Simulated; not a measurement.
Run report: C₄H₂, single-point calculation

C₄H₂, multiplicity 3, computed with revPBE/aug-cc-pVDZ, UKS.

The run did not end well. The geometry is that of the parent species in another charge or spin state. The geometry comes from this level: PBE0-D4/def2-TZVP.

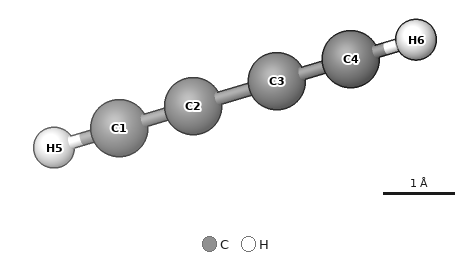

*The structure as given in the input (ball-and-stick view, seen at a tilt; atoms are numbered from 1 in the order of the input).*

Bond lengths as drawn: C–C 1.20 to 1.36 Å and C–H 1.06 Å.

## Input
```yaml
basis:
  gaussian:
    orbitals: aug-cc-pVDZ
crystal:
  periodic: [false, false, false]
  atoms:
    - {symbol: C, position_ang: [1.419140, -1.102190, 0.574700]}
    - {symbol: C, position_ang: [0.512970, -0.398530, 0.207720]}
    - {symbol: C, position_ang: [-0.513080, 0.398350, -0.207780]}
    - {symbol: C, position_ang: [-1.419150, 1.102170, -0.574710]}
    - {symbol: H, position_ang: [2.219890, -1.723930, 0.898960]}
    - {symbol: H, position_ang: [-2.219770, 1.724120, -0.898890]}
magnetization:
  spin_polarized: true
  initial_magnetization: 2
hamiltonian:
  xc: {name: revPBE}
accuracy: high
output: {orbitals: {seedname: orbitals}}
```

Machine: 1 thread of Intel Xeon @ 2.50GHz (Skylake/Cascade Lake), 12 GiB of memory available, shared host.

Launched with:
```bash
dft run job.yaml --threads 1 --pin off --max-ram 3480MiB --events-out events.jsonl --progress --plain --runs-dir runs
```

## What the program printed
```
Functional definition: revPBE
  name "revPBE"
  parameter kappa = 1.245
  parameter beta = 0.06672455060314922
  exchange = pbe_x(kappa = kappa, mu = beta*pi^2/3)
  correlation = pbe_c(beta = beta)
1790 factors; integrals over basis functions are off by at most 2.5e-9 eV
mean field evaluation 1: about -4163.4573 eV, gradient 3.6e1 eV
mean field evaluation 2: about -4150.7729 eV, gradient 5.4e1 eV
mean field evaluation 4: about -4171.4835 eV, gradient 9.4e0 eV
mean field evaluation 8: about -4171.9047 eV, gradient 1.5e-1 eV
mean field evaluation 16: about -4171.9049 eV, gradient 2.4e-5 eV
mean field evaluation 32: about -4171.9049 eV, gradient 2.1e-3 eV
mean field evaluation 64: about -4171.4588 eV, gradient 1.7e-8 eV
mean field evaluation 96: about -4169.1141 eV, gradient 8.4e0 eV
mean field evaluation 128: about -4171.4588 eV, gradient 1.4e-5 eV
mean field evaluation 160: about -4171.9049 eV, gradient 2.2e-6 eV
```

## What the run reported

| quantity | value |
| --- | --- |
| outcome | stopped at the time limit |
| wall time | 5.2 min |
| peak memory | 0.38 GiB |

The run was cut off by its time limit, so the output is incomplete.
